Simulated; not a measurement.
# Re: a trial structure relaxed

Aim: relax Re from this start, beta-tin type (I4_1/amd, No. 141), and see where it ends.

Method: DFT r2SCAN, scalar-relativistic, plane waves, PAW.

## (1) The system as given

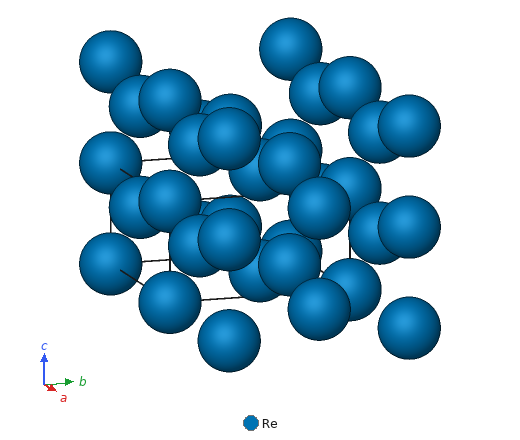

Start, viewed slightly off an axis; rhenium blue. 2×1×2 cells are drawn. Atoms on the faces are drawn again on the opposite ones. The cell drawn here is the conventional one.

As a file:

```xyz
2
Lattice="-2.4064 2.4064 1.3127 2.4064 -2.4064 1.3127 2.4064 2.4064 -1.3127" Properties=species:S:1:pos:R:3 pbc="T T T"
Re    0.0000    0.0000    0.0000
Re    0.0000    2.4064    0.6564
```

## (2) Probe: one point at the start

input.yaml

```yaml
crystal:
  lattice:
    - [-2.4064138552, 2.4064138552, 1.3127431791]
    - [2.4064138552, -2.4064138552, 1.3127431791]
    - [2.4064138552, 2.4064138552, -1.3127431791]
  atoms:
    - { symbol: Re, position: [0.0, 0.0, 0.0] }
    - { symbol: Re, position: [0.75, 0.25, 0.5] }
basis:
  ecutwfc: 500
kpoints:
  mp_grid: { grid: [8, 8, 8] }
hamiltonian:
  xc: r2scan
scf:
  occupations: { method: gaussian, width: 0.1 }
  lower_state_search: "off"
output:
  forces: true
  stress: true
  eigenvalues: true
```

What it wrote (excerpt; [...] marks lines left out):

```text
Warning: RAYON_NUM_THREADS=1 ignored (pool sized by the plan → 1); use --threads N
[...]
Pseudopotentials: kind: paw
Pseudopotential: Re, paw, valence charge 15, recommended cutoff 500 eV (meta_gga), Re.paw
Functional definition: r2SCAN
[...]
Crystal: 2 atoms, lattice volume = 30.407 Å³
Basis set: ecut = 500 eV, 781 PW (Γ), exchange–correlation on 108×108×108 points (64 copies of the dense FFT grid, shifted against one another)
Bands: 19, of which v1, the nominal top of the filled ones, is band 15 counted from 1 (14 counted from 0)
Symmetry: 16 space group operations
Space group: I41/amd (ITA 141), of the structure as read, at distance tolerance 3.1e-5 Å
k-points: 59 of 512
[...]
SCF iter   1: F=-21759.321533 eV  HF=-21759.268904 eV  |F-HF|=5.26e-2  |Δ(HF+E_count)|=         —  Δρ=1.06e-2  dr2=1.37e-2  dr2_τ=1.66e-1  ethr=1.77e-3  ⟨swp⟩=5.2  Hψ=5489  notcnv=0
[...]
SCF iter   6: F=-21759.325991 eV  HF=-21759.325991 eV  |F-HF|=3.03e-9  |Δ(HF+E_count)|=   3.54e-8  Δρ=4.90e-6  dr2=2.52e-9  dr2_τ=3.11e-9  ethr=3.33e-10  ⟨swp⟩=6.1  Hψ=4955  notcnv=0
[...]
SCF converged after 6 iterations
Free energy (F): -21759.325991 eV
[...]
E sigma→0 (E₀):  -21759.319524 eV
Entropy (-TS):   -0.012934 eV (-6.467 meV/atom)
Fermi energy:    23.545689 eV
[...]
--- Forces (eV/Å), atoms counted from 1 ---
  atom   1  Re    -0.00000000    -0.00000000     0.00000000
  atom   2  Re     0.00000000    -0.00000000     0.00000000
[...]
--- Stress (GPa, compression-positive) ---
       29.045523      -0.000000       0.000000
       -0.000000      29.045523       0.000000
        0.000000       0.000000       8.994372
  P = ⅓ Tr σ = 22.3618 GPa (223.618 kbar)
--- Band table (eV; the first three rows and the last of 59) ---
  k-point 0: bands = ["-58.7003", "-58.3929", "-20.6243", "-20.6243", "-19.3445", "-19.3230", "-19.1942", "-19.1942", "12.9878", "16.1748", "17.8746", "18.4357", "19.5242", "24.4026", "24.4026", "24.4578", "24.4578", "27.9412", "29.6127"]
[...]
```

It took 2.3 s on 1 thread of an x86-64 CPU, shared host; peak memory 0.45 GiB.

Read-out: pressure 22.4 GPa, largest force 0.00 eV/Å, gap on this mesh none (metal). Stress or forces are large, so a loose relaxation on a coarse mesh comes first.

## (3) Rough relaxation on the coarse mesh

input.yaml: that of step 2 with these lines changed.

```diff
@@ -21 +21,6 @@
   eigenvalues: true
+relax:
+  adjacent_minimum: "off"
+  f_tol: 0.04
+  max_steps: 70
+  cell: { stress_tol: 0.4 }
```

What it wrote:

```text
Warning: RAYON_NUM_THREADS=1 ignored (pool sized by the plan → 1); use --threads N
Engine: dft, x86_64-unknown-linux-gnu
[... 3 set-up lines as earlier in the session ...]
  parameter k0 = 0.174
  parameter k1 = 0.065
  parameter a1 = 4.9479
  exchange = r2scan_x(k0 = k0, k1 = k1, a1 = a1)
  correlation = r2scan_c
Crystal: 2 atoms, lattice volume = 30.407 Å³
Basis set: ecut = 500 eV, 781 PW (Γ), exchange–correlation on 108×108×108 points (64 copies of the dense FFT grid, shifted against one another)
Bands: 19, of which v1, the nominal top of the filled ones, is band 15 counted from 1 (14 counted from 0)
[... 2 set-up lines as earlier in the session ...]
k-points: 59 of 512
Non-local potential: Re, projectors of the file, l = 0: 3, l = 1: 2, l = 2: 2, l = 3: 1
PAW form: soft (Blöchl's): semilocal exchange-correlation on the pseudo side does not see the compensation charge
PAW frozen core: Re, regenerated for the run's functional (the file was generated under x = pbe(κ = 0.804, μ = 0.2195149727645171), c = pbe(β = 0.06672455060314922))
PAW one-centre angular grid: Re, 590 points (default); XC on 160 Gauss nodes
Initial density: superposition of atomic densities (neutral atoms: chi_scale 0, normalization atom), corrected by the library's trained network
Initial wavefunctions: pseudopotential atomic-orbital guess
Functional: x = r2scan, c = r2scan; τ floored in thin density (d = 2e-4 eV/Å³)
SCF iter   1: F=-21759.321533 eV  HF=-21759.268904 eV  |F-HF|=5.26e-2  |Δ(HF+E_count)|=         —  Δρ=1.06e-2  dr2=1.37e-2  dr2_τ=1.66e-1  ethr=1.77e-3  ⟨swp⟩=5.2  Hψ=5489  notcnv=0
preconditioner: auto → none  [metal: Δε(μ)=0.039 eV  Ē_g=6.148 eV  σ=0.100 eV  W_gap=0.22  n_scr=8 (ndim 8)  ℏωp=25.2 eV  f_vac=0.000  D(μ)=2.54/eV (n_scr^D=36)  sad-step TF]
SCF iter   2: F=-21759.324844 eV  HF=-21759.324384 eV  |F-HF|=4.60e-4  |Δ(HF+E_count)|=   5.55e-2  Δρ=6.62e-3  dr2=5.48e-3  dr2_τ=3.84e-4  ethr=4.58e-5  ⟨swp⟩=2.0  Hψ=2234  notcnv=0  defer=1
SCF iter   3: F=-21759.325983 eV  HF=-21759.325941 eV  |F-HF|=4.19e-5  |Δ(HF+E_count)|=   1.56e-3  Δρ=5.66e-4  dr2=3.51e-5  dr2_τ=2.03e-5  ethr=1.83e-5  ⟨swp⟩=2.0  Hψ=1755  notcnv=0  defer=1
SCF iter   4: F=-21759.325990 eV  HF=-21759.325988 eV  |F-HF|=2.33e-6  |Δ(HF+E_count)|=   4.72e-5  Δρ=1.34e-4  dr2=1.76e-6  dr2_τ=4.36e-7  ethr=1.17e-7  ⟨swp⟩=2.0  Hψ=1873  notcnv=0  defer=1
SCF iter   5: F=-21759.325991 eV  HF=-21759.325991 eV  |F-HF|=3.80e-8  |Δ(HF+E_count)|=   2.82e-6  Δρ=3.49e-5  dr2=2.68e-7  dr2_τ=5.88e-8  ethr=5.86e-9  ⟨swp⟩=2.0  Hψ=1991  notcnv=0  defer=1
SCF iter   6: F=-21759.325991 eV  HF=-21759.325991 eV  |F-HF|=3.02e-9  |Δ(HF+E_count)|=   3.54e-8  Δρ=4.90e-6  dr2=2.52e-9  dr2_τ=3.11e-9  ethr=3.33e-10  ⟨swp⟩=6.1  Hψ=4964  notcnv=0
SCF 1 converged in 6 iterations: F = -21759.325991 eV  dr2 = 2.52e-9
relax step   1: F+E_penalty+E_count = -21759.32599069 eV  Δ(F+E_penalty+E_count) = +0.000e0 eV  max|allowed force component| = 2.082e-17 eV/Å  Δτ_max = 0.0000 Å  P = +22.362 GPa  Ω = 30.407 Å³  (6 SCF iters, dr2 threshold 1.00e-7 eV, accepted)
Crystal: 2 atoms, lattice volume = 33.884 Å³
Basis set: ecut = 500 eV, 853 PW (Γ), exchange–correlation on 108×108×108 points (64 copies of the dense FFT grid, shifted against one another)
Initial density: handed on by an earlier stage of this run
Initial wavefunctions: those handed on with the density
iter 1 solved again at ethr=4.80e-5 eV; its pass at ethr=3.10e-3 eV (dr2=1.44e-2 eV) is discarded
SCF iter   1: F=-21759.425069 eV  HF=-21758.752175 eV  |F-HF|=6.73e-1  |Δ(HF+E_count)|=         —  Δρ=7.17e-3  dr2=1.60e-2  dr2_τ=8.03e-1  ethr=4.80e-5  ⟨swp⟩=2.3  Hψ=7079  notcnv=0
preconditioner: auto → Kerker (q_TF=auto, 2.673 Å⁻¹)  [metal: Δε(μ)=0.003 eV  Ē_g=5.318 eV  σ=0.100 eV  W_gap=0.02  n_scr=16 (ndim 8)  ℏωp=23.9 eV  f_vac=0.000  D(μ)=3.01/eV (n_scr^D=44)]
SCF iter   2: F=-21759.444806 eV  HF=-21759.446712 eV  |F-HF|=1.91e-3  |Δ(HF+E_count)|=   6.95e-1  Δρ=4.64e-3  dr2=5.90e-3  dr2_τ=1.52e-3  ethr=4.80e-5  ⟨swp⟩=2.1  Hψ=2481  notcnv=0
SCF iter   3: F=-21759.446068 eV  HF=-21759.446353 eV  |F-HF|=2.84e-4  |Δ(HF+E_count)|=   3.60e-4  Δρ=2.40e-3  dr2=1.54e-3  dr2_τ=1.29e-4  ethr=1.97e-5  ⟨swp⟩=1.6  Hψ=1769  notcnv=0  defer=1
SCF iter   4: F=-21759.446430 eV  HF=-21759.446418 eV  |F-HF|=1.21e-5  |Δ(HF+E_count)|=   6.51e-5  Δρ=4.26e-4  dr2=3.90e-5  dr2_τ=2.98e-6  ethr=5.12e-6  ⟨swp⟩=2.0  Hψ=1761  notcnv=0  defer=1
SCF iter   5: F=-21759.446433 eV  HF=-21759.446432 eV  |F-HF|=8.23e-7  |Δ(HF+E_count)|=   1.44e-5  Δρ=6.18e-5  dr2=7.30e-7  dr2_τ=1.61e-7  ethr=1.30e-7  ⟨swp⟩=2.7  Hψ=1954  notcnv=0  defer=1
SCF iter   6: F=-21759.446433 eV  HF=-21759.446433 eV  |F-HF|=1.10e-7  |Δ(HF+E_count)|=   1.05e-6  Δρ=2.06e-5  dr2=6.95e-8  dr2_τ=5.75e-9  ethr=6.67e-10  ⟨swp⟩=5.7  Hψ=4812  notcnv=0
SCF 2 converged in 6 iterations: F = -21759.446433 eV  dr2 = 6.95e-8
relax step   2: F+E_penalty+E_count = -21759.44643325 eV  Δ(F+E_penalty+E_count) = -1.204e-1 eV  max|allowed force component| = 2.082e-17 eV/Å  Δτ_max = 0.0000 Å  P = -12.489 GPa  Ω = 33.884 Å³  energy of the carried Pulay correction = -1.138e-3 eV  (6 SCF iters, dr2 threshold 2.00e-7 eV, accepted)
Crystal: 2 atoms, lattice volume = 32.637 Å³
Basis set: ecut = 500 eV, 829 PW (Γ), exchange–correlation on 108×108×108 points (64 copies of the dense FFT grid, shifted against one another)
iter 1 solved again at ethr=7.92e-7 eV; its pass at ethr=3.10e-3 eV (dr2=2.38e-4 eV) is discarded
SCF iter   1: F=-21759.506294 eV  HF=-21759.442147 eV  |F-HF|=6.41e-2  |Δ(HF+E_count)|=         —  Δρ=1.21e-3  dr2=2.80e-4  dr2_τ=8.30e-2  ethr=7.92e-7  ⟨swp⟩=2.0  Hψ=7542  notcnv=0
preconditioner: auto → none  [metal: Δε(μ)=0.031 eV  Ē_g=5.677 eV  σ=0.100 eV  W_gap=0.18  n_scr=8 (ndim 8)  ℏωp=24.3 eV  f_vac=0.000  D(μ)=2.84/eV (n_scr^D=36)]
SCF iter   2: F=-21759.507523 eV  HF=-21759.507415 eV  |F-HF|=1.09e-4  |Δ(HF+E_count)|=   6.53e-2  Δρ=9.74e-4  dr2=1.42e-4  dr2_τ=3.33e-5  ethr=7.92e-7  ⟨swp⟩=2.3  Hψ=2296  notcnv=0
SCF iter   3: F=-21759.507544 eV  HF=-21759.507550 eV  |F-HF|=6.67e-6  |Δ(HF+E_count)|=   1.36e-4  Δρ=2.89e-4  dr2=1.96e-5  dr2_τ=7.24e-6  ethr=4.74e-7  ⟨swp⟩=2.0  Hψ=1534  notcnv=0
SCF iter   4: F=-21759.507550 eV  HF=-21759.507550 eV  |F-HF|=2.19e-7  |Δ(HF+E_count)|=   2.75e-7  Δρ=6.76e-5  dr2=6.64e-7  dr2_τ=9.55e-7  ethr=6.54e-8  ⟨swp⟩=2.0  Hψ=1894  notcnv=0
SCF iter   5: F=-21759.507551 eV  HF=-21759.507550 eV  |F-HF|=1.78e-8  |Δ(HF+E_count)|=   3.82e-7  Δρ=1.17e-5  dr2=1.39e-8  dr2_τ=6.24e-9  ethr=6.67e-10  ⟨swp⟩=5.2  Hψ=4915  notcnv=0
SCF 3 converged in 5 iterations: F = -21759.507551 eV  dr2 = 1.39e-8
relax step   3: F+E_penalty+E_count = -21759.50755052 eV  Δ(F+E_penalty+E_count) = -6.112e-2 eV  max|allowed force component| = 1.041e-17 eV/Å  Δτ_max = 0.0000 Å  P = -2.342 GPa  Ω = 32.637 Å³  energy of the carried Pulay correction = -7.592e-4 eV  (5 SCF iters, dr2 threshold 2.00e-7 eV, accepted)
Crystal: 2 atoms, lattice volume = 32.354 Å³
Basis set: ecut = 500 eV, 813 PW (Γ), exchange–correlation on 108×108×108 points (64 copies of the dense FFT grid, shifted against one another)
iter 1 solved again at ethr=1.07e-6 eV; its pass at ethr=3.10e-3 eV (dr2=3.22e-4 eV) is discarded
SCF iter   1: F=-21759.511248 eV  HF=-21759.506966 eV  |F-HF|=4.28e-3  |Δ(HF+E_count)|=         —  Δρ=1.06e-3  dr2=3.64e-4  dr2_τ=6.41e-3  ethr=1.07e-6  ⟨swp⟩=2.3  Hψ=7248  notcnv=0
preconditioner: auto → none  [metal: Δε(μ)=0.021 eV  Ē_g=5.729 eV  σ=0.100 eV  W_gap=0.12  n_scr=8 (ndim 8)  ℏωp=24.4 eV  f_vac=0.000  D(μ)=2.85/eV (n_scr^D=44)]
SCF iter   2: F=-21759.511457 eV  HF=-21759.511442 eV  |F-HF|=1.46e-5  |Δ(HF+E_count)|=   4.48e-3  Δρ=4.08e-4  dr2=2.02e-5  dr2_τ=1.15e-5  ethr=1.07e-6  ⟨swp⟩=2.0  Hψ=2179  notcnv=0
SCF iter   3: F=-21759.511459 eV  HF=-21759.511456 eV  |F-HF|=2.91e-6  |Δ(HF+E_count)|=   1.44e-5  Δρ=1.85e-4  dr2=3.36e-6  dr2_τ=5.36e-7  ethr=6.73e-8  ⟨swp⟩=2.2  Hψ=1496  notcnv=0
SCF iter   4: F=-21759.511460 eV  HF=-21759.511460 eV  |F-HF|=3.01e-8  |Δ(HF+E_count)|=   3.35e-6  Δρ=3.89e-5  dr2=2.17e-7  dr2_τ=1.52e-7  ethr=1.12e-8  ⟨swp⟩=2.6  Hψ=1910  notcnv=0
SCF iter   5: F=-21759.511460 eV  HF=-21759.511460 eV  |F-HF|=2.51e-9  |Δ(HF+E_count)|=   9.28e-8  Δρ=6.69e-6  dr2=6.81e-9  dr2_τ=6.64e-10  ethr=6.67e-10  ⟨swp⟩=4.1  Hψ=3626  notcnv=0
SCF 4 converged in 5 iterations: F = -21759.511460 eV  dr2 = 6.81e-9
relax step   4: F+E_penalty+E_count = -21759.51145983 eV  Δ(F+E_penalty+E_count) = -3.909e-3 eV  max|allowed force component| = 6.939e-18 eV/Å  Δτ_max = 0.0000 Å  P = +0.322 GPa  Ω = 32.354 Å³  energy of the carried Pulay correction = -6.768e-4 eV  (5 SCF iters, dr2 threshold 2.00e-7 eV, accepted)
Crystal: 2 atoms, lattice volume = 32.391 Å³
iter 1 solved again at ethr=1.93e-7 eV; its pass at ethr=3.10e-3 eV (dr2=5.78e-5 eV) is discarded
SCF iter   1: F=-21759.511734 eV  HF=-21759.511457 eV  |F-HF|=2.76e-4  |Δ(HF+E_count)|=         —  Δρ=5.35e-4  dr2=9.43e-5  dr2_τ=6.12e-4  ethr=1.93e-7  ⟨swp⟩=3.1  Hψ=6523  notcnv=0
preconditioner: auto → none  [metal: Δε(μ)=0.021 eV  Ē_g=5.717 eV  σ=0.100 eV  W_gap=0.12  n_scr=8 (ndim 8)  ℏωp=24.4 eV  f_vac=0.000  D(μ)=2.92/eV (n_scr^D=44)]
SCF iter   2: F=-21759.511781 eV  HF=-21759.511778 eV  |F-HF|=2.67e-6  |Δ(HF+E_count)|=   3.20e-4  Δρ=1.82e-4  dr2=3.33e-6  dr2_τ=2.96e-6  ethr=1.93e-7  ⟨swp⟩=2.0  Hψ=1888  notcnv=0
SCF iter   3: F=-21759.511781 eV  HF=-21759.511780 eV  |F-HF|=6.41e-7  |Δ(HF+E_count)|=   2.55e-6  Δρ=9.28e-5  dr2=7.84e-7  dr2_τ=8.74e-8  ethr=6.67e-10  ⟨swp⟩=6.1  Hψ=5340  notcnv=0
SCF iter   4: F=-21759.511781 eV  HF=-21759.511781 eV  |F-HF|=1.52e-8  |Δ(HF+E_count)|=   7.73e-7  Δρ=1.40e-5  dr2=4.25e-8  dr2_τ=2.66e-8  ethr=6.67e-10  ⟨swp⟩=5.6  Hψ=4976  notcnv=0
SCF 5 converged in 4 iterations: F = -21759.511781 eV  dr2 = 4.25e-8
relax step   5: F+E_penalty+E_count = -21759.51178123 eV  Δ(F+E_penalty+E_count) = -3.214e-4 eV  max|allowed force component| = 3.469e-17 eV/Å  Δτ_max = 0.0000 Å  P = +0.023 GPa  Ω = 32.391 Å³  energy of the carried Pulay correction = -6.918e-4 eV  (4 SCF iters, dr2 threshold 2.00e-7 eV, accepted)
Basis set: ecut = 500 eV, 829 PW (Γ), exchange–correlation on 120×120×120 points (64 copies of the dense FFT grid, shifted against one another)
Initial wavefunctions: pseudopotential atomic-orbital guess (no wavefunctions were taken with the density)
iter 1 solved again at ethr=3.89e-8 eV; its pass at ethr=3.10e-3 eV (dr2=1.17e-5 eV) is discarded
SCF iter   1: F=-21759.512590 eV  HF=-21759.512587 eV  |F-HF|=2.40e-6  |Δ(HF+E_count)|=         —  Δρ=1.97e-4  dr2=1.73e-6  dr2_τ=1.77e-5  ethr=3.89e-8  ⟨swp⟩=3.6  Hψ=8677  notcnv=0
preconditioner: auto → none  [metal: Δε(μ)=0.027 eV  Ē_g=5.718 eV  σ=0.100 eV  W_gap=0.15  n_scr=8 (ndim 8)  ℏωp=24.4 eV  f_vac=0.000  D(μ)=2.93/eV (n_scr^D=44)]
SCF iter   2: F=-21759.512590 eV  HF=-21759.512589 eV  |F-HF|=5.87e-7  |Δ(HF+E_count)|=   1.88e-6  Δρ=9.43e-5  dr2=3.55e-7  dr2_τ=3.83e-7  ethr=5.75e-9  ⟨swp⟩=2.7  Hψ=2040  notcnv=0
SCF iter   3: F=-21759.512590 eV  HF=-21759.512590 eV  |F-HF|=5.45e-9  |Δ(HF+E_count)|=   6.22e-7  Δρ=1.18e-5  dr2=1.78e-8  dr2_τ=1.04e-8  ethr=1.18e-9  ⟨swp⟩=2.1  Hψ=1625  notcnv=0
SCF iter   4: F=-21759.512590 eV  HF=-21759.512590 eV  |F-HF|=1.51e-9  |Δ(HF+E_count)|=   9.41e-9  Δρ=3.48e-6  dr2=9.10e-10  dr2_τ=6.32e-10  ethr=4.27e-12  ⟨swp⟩=3.0  Hψ=4975  notcnv=0
SCF 6 converged in 4 iterations: F = -21759.512590 eV  dr2 = 9.10e-10
relax step   6: F+E_penalty+E_count = -21759.51258970 eV  Δ(F+E_penalty+E_count) = -8.085e-4 eV  max|allowed force component| = 3.469e-17 eV/Å  Δτ_max = 0.0000 Å  P = +0.035 GPa  Ω = 32.391 Å³  stress off target by 5.37e-2 GPa  SCF on the basis re-selected at this cell (its energy is not comparable with the rows above)  (4 SCF iters)
basis re-selected at this cell: Δ(F+E_penalty+E_count) = -8.085e-4 eV, ΔP = +0.012 GPa vs the last step (what re-selecting the basis moved, of the pressure what is left beyond the Pulay correction that the steps carried, after the strain that the cell walked since its last selection, with what the two solves' SCF thresholds leave and, on support functions, any second-order correction that the steps lacked; it is no measure of the basis error at this ecutwfc). The dense FFT grid was sized anew with the basis: this SCF ran on 30×30×30 points, the steps before it on 27×27×27, so part of this shift can come from that change (see relax.cell in the input reference). This SCF's stress stands 5.37e-2 GPa from its target on what of the cell is left free (relax.cell.stress_tol is 4.00e-1 GPa) and its largest allowed force component is 3.47e-17 eV/Å (relax.f_tol is 4.00e-2 eV/Å): within both
SCF converged after 4 iterations
Free energy (F): -21759.512590 eV
Harris-Foulkes:  -21759.512590 eV  (|F-HF|=1.51e-9)
Internal energy: -21759.497946 eV  (E = F + TS)
E sigma→0 (E₀):  -21759.505268 eV
Entropy (-TS):   -0.014644 eV (-7.322 meV/atom)
Fermi energy:    21.792168 eV
--- Per-component energies (eV) ---
  E_band       = -245.474281
  E_kinetic    = 1081.825579
  E_local      = -1764.764541  (includes V_loc(G=0)·N_el)
  E_nonlocal   = 102.766507
  E_hartree    = 631.509370
  E_xc         = -771.677997
  E_vxc        = -678.513823  (∫ρ·V_xc dr)
  E_paw        = -17379.534314  (= ΣΔE_a)
  E_vpaw       = -285.382894  (= ΣTr[D̂ρ^β])
  E_aug_tail   = -0.000070  (compensation charges beyond the density's cutoff)
  E_vtau       = 35.575842  (kinetic-family band-sum trace: ∫τ·v_τ [+ j·A + Jᵃ·Aᵃ] dr)
  E_ewald      = -3658.680740
  E_core_change = -0.941741  (= ΣΔE_core)
  E_smearing   = -0.014644  (= −TS)
  E_closure    = -0.000000  (closes the sum)
  Σ components = -21759.512590   (vs F -21759.512590, Δ=0.00e0)
--- Forces (eV/Å), atoms counted from 1 ---
  atom   1  Re    -0.00000000    -0.00000000     0.00000000
  atom   2  Re     0.00000000     0.00000000    -0.00000000
  max |Σ_I F_I| component: 1.39e-17 eV/Å
--- Stress (GPa, compression-positive) ---
        0.053652      -0.000000      -0.000000
       -0.000000       0.053652      -0.000000
       -0.000000      -0.000000      -0.001563
  P = ⅓ Tr σ = 0.0352 GPa (0.352 kbar)
--- Band table (eV; the first three rows and the last of 59) ---
  k-point 0: bands = ["-60.3923", "-60.1856", "-22.1422", "-22.1422", "-21.0563", "-21.0563", "-20.9971", "-20.9851", "11.7247", "15.1727", "16.5538", "16.7384", "17.7296", "23.1425", "23.1425", "23.1735", "23.1735", "25.5768", "27.0876"]
  k-point 1: bands = ["-60.3844", "-60.1934", "-22.1081", "-22.1069", "-21.1361", "-21.1059", "-20.9817", "-20.9605", "12.0181", "15.3958", "16.6679", "16.7275", "17.6617", "23.1235", "23.2348", "23.2914", "23.3002", "25.0470", "25.2025"]
  k-point 2: bands = ["-60.3619", "-60.2157", "-22.0084", "-22.0053", "-21.2821", "-21.2430", "-20.9721", "-20.9364", "12.8476", "15.8885", "16.6104", "17.2471", "17.5343", "22.3608", "23.1197", "23.3350", "23.6214", "24.0055", "24.3917"]
  k-point 58: bands = ["-60.2877", "-60.2877", "-22.3215", "-22.3215", "-20.9958", "-20.9958", "-20.9356", "-20.9356", "15.1619", "15.1619", "17.8476", "17.8476", "20.6824", "20.6824", "21.8565", "21.8565", "23.6038", "23.6038", "23.6590"]
--- Relaxed structure (5 steps of the walk, 5 accepted, 1 SCFs on fresh bases) ---
  F+E_penalty+E_count = -21759.51258970 eV   max|allowed force component| = 3.469e-17 eV/Å   (the final SCF, on the basis selected at the relaxed cell)
  cell:  # Å, volume = 32.3906 Å³
    - [-2.496241093137885, 2.496241093137885, 1.2995272624982976]
    - [2.496241093137885, -2.496241093137885, 1.2995272624982976]
    - [2.496241093137885, 2.496241093137885, -1.2995272624982976]
  atoms:
    - { symbol: Re, position: [2.501037410171454e-35, -1.80078158935998e-69, 2.501037410171454e-35] }
    - { symbol: Re, position: [0.75, 0.2500000000000001, 0.5] }
```

Wall time 14 s (1 thread of an x86-64 CPU, shared host); peak memory 0.51 GiB.

Relaxation path:

| step | energy from step 1 (eV/cell) | largest force component (eV/Å) | pressure (GPa) | volume (Å³) |
| --- | --- | --- | --- | --- |
| 1 | 0.0000 | 0.0000 | 22.36 | 30.41 |
| 2 | -0.1204 | 0.0000 | -12.49 | 33.88 |
| 3 | -0.1816 | 0.0000 | -2.34 | 32.64 |
| 4 | -0.1855 | 0.0000 | 0.32 | 32.35 |
| 5 | -0.1858 | 0.0000 | 0.02 | 32.39 |
| 6 | -0.1866 | 0.0000 | 0.04 | 32.39 |

Step 1 is the start. Step 6 repeats the geometry before it on a plane-wave basis chosen anew for that cell, so its energy need not be comparable with the rows above.

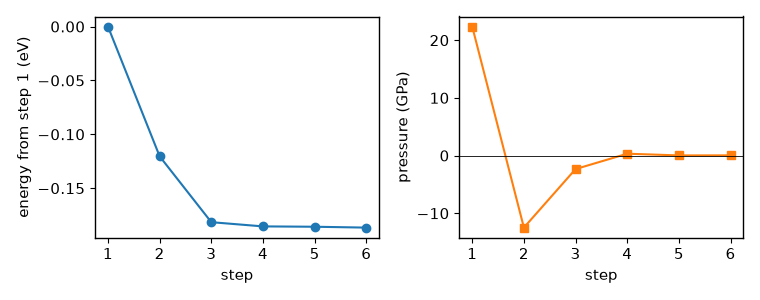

Energy and pressure along the relaxation.

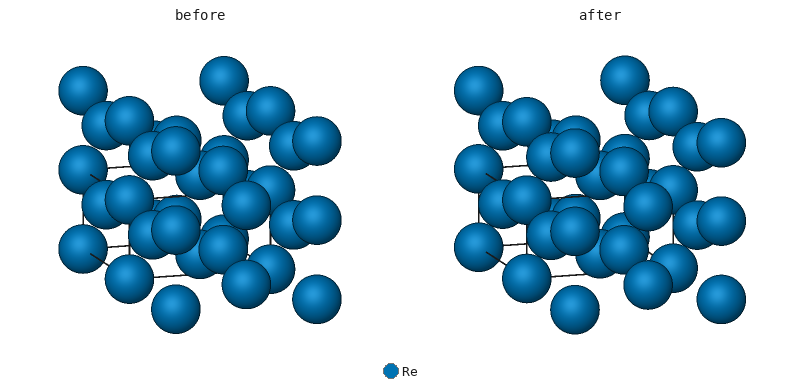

The structure before (left) and after (right) the relaxation, drawn at the same scale.

Lengths and angles in the start's conventional setting:

|  | before | after | change |
| --- | --- | --- | --- |
| a (Å) | 4.813 | 4.992 | +3.7 % |
| b (Å) | 4.813 | 4.992 | +3.7 % |
| c (Å) | 2.625 | 2.599 | -1.0 % |
| volume (Å³/atom) | 15.20 | 16.20 | +6.5 % |
| shortest distance (Å) | 2.494 | 2.579 | +3.4 % |
| space group (0.01 Å) | I4_1/amd | I4_1/amd | same |

The run keeps the 16 symmetry operations of the start, so it could not have lowered the symmetry.

(Part 1 of 2 ends here.)
